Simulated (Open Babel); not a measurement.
## C$_{4}$H$_{11}$AlO: symmetry calculation

The run: symmetry calculation of C$_{4}$H$_{11}$AlO (Al(THF)H3). Method and program: molecular mechanics, charge models and file handling by Open Babel (Open Babel 3.2.1).

The geometry comes from this level: GFN2-xTB.

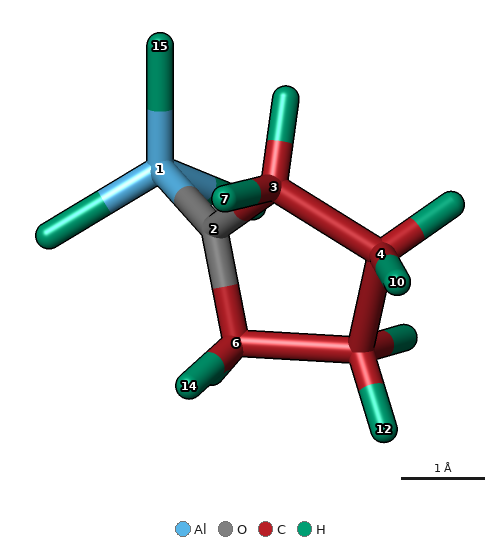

The input geometry (stick view, seen at a tilt; atoms are numbered from 1 in the order of the input). Sticks mark near contacts.

## Input file (input.xyz)
```
17
molecule
Al     0.168720     0.421470    -2.334200
O      0.325270     0.516960    -0.481220
C      1.245910     0.002980     0.464150
C      0.419400    -0.884950     1.409190
C     -1.038020    -0.527540     1.067580
C     -0.891390     0.724180     0.208150
H      1.705060     0.837230     1.008370
H      2.016350    -0.533360    -0.088620
H      0.615190    -1.940380     1.232460
H      0.653950    -0.663050     2.449140
H     -1.493890    -1.319780     0.475100
H     -1.646720    -0.352380     1.951580
H     -1.675320     0.844230    -0.541090
H     -0.819970     1.631320     0.819450
H      1.677870     0.063320    -2.603790
H     -0.340750     1.897280    -2.564700
H     -0.921650    -0.717540    -2.471530
```

Hardware: 1 thread of Intel Xeon @ 2.50GHz (Skylake/Cascade Lake), 192 GiB of memory available, shared host.

Command:
```bash
obsym input.xyz
```

## Output
```
Point Group: C1
17
molecule
Al         0.16872        0.42147       -2.33420
O          0.32527        0.51696       -0.48122
C          1.24591        0.00298        0.46415
C          0.41940       -0.88495        1.40919
C         -1.03802       -0.52754        1.06758
C         -0.89139        0.72418        0.20815
H          1.70506        0.83723        1.00837
H          2.01635       -0.53336       -0.08862
H          0.61519       -1.94038        1.23246
H          0.65395       -0.66305        2.44914
H         -1.49389       -1.31978        0.47510
H         -1.64672       -0.35238        1.95158
H         -1.67532        0.84423       -0.54109
H         -0.81997        1.63132        0.81945
H          1.67787        0.06332       -2.60379
H         -0.34075        1.89728       -2.56470
H         -0.92165       -0.71754       -2.47153
```

## Summary

| quantity | value |
| --- | --- |
| outcome | converged |
| peak memory | 0.071 GiB |

Run time: the Open Babel run behind this (17 atoms in its input) took 0.04 s on one thread of Intel Xeon Platinum 8259CL (Skylake/Cascade Lake). The machine was shared with other jobs.
